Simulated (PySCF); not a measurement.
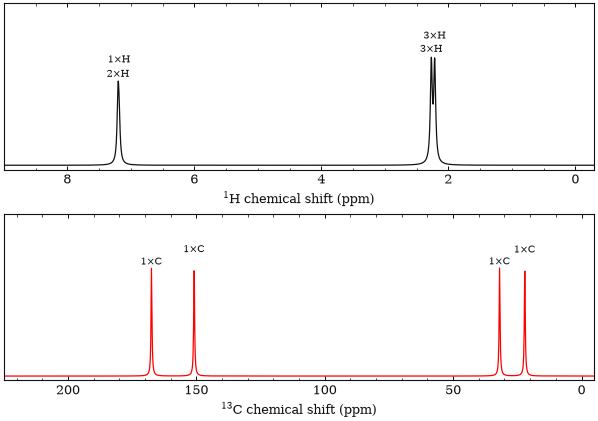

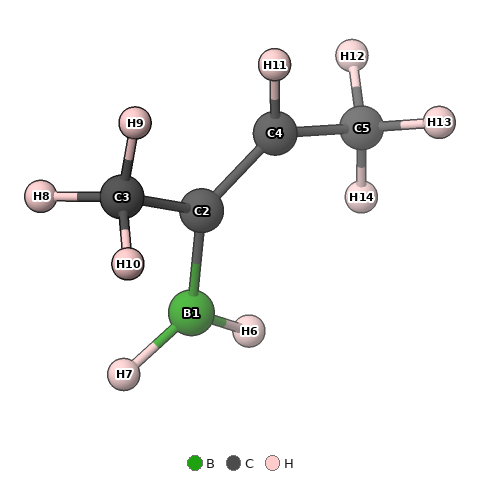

Spectrum and numbered structure of C₄H₉B, SMILES B/C(C)=C\C. GIAO shifts, PBE0/pcSseg-1 in PySCF 2.14.0, at a GFN2-xTB geometry (no frequency check), against TMS for ¹H and TMS for ¹³C computed at the same level. Gas phase, fully decoupled, line heights follow the number of nuclei, widths are arbitrary (no quadrupolar broadening); values of one conformer, averaged over nuclei that symmetry or rotation about single bonds exchange, these motions taken as fast.

Question: Which atoms give which ¹H line?

Answer:
```csv
δ (ppm),nuclei,atoms
7.20,2,"H6, H7"
7.18,1,H11
2.27,3,"H12, H13, H14"
2.21,3,"H8, H9, H10"
```

The order of signals that lie close, as those under 0.08 ppm apart, is within the error of the method.

Question: Which ¹³C nuclei are the least shielded, and which the most?

Answer: Least shielded: C4 at 167.4 ppm. Most shielded: C5 at 22.1 ppm.

Note: the tight-binding geometry is rougher than a DFT one and adds to the error.

Run time: the PBE0/pcSseg-1 NMR shielding run behind this (14 atoms in its input) took 17 s of wall time on one thread (processor not recorded).
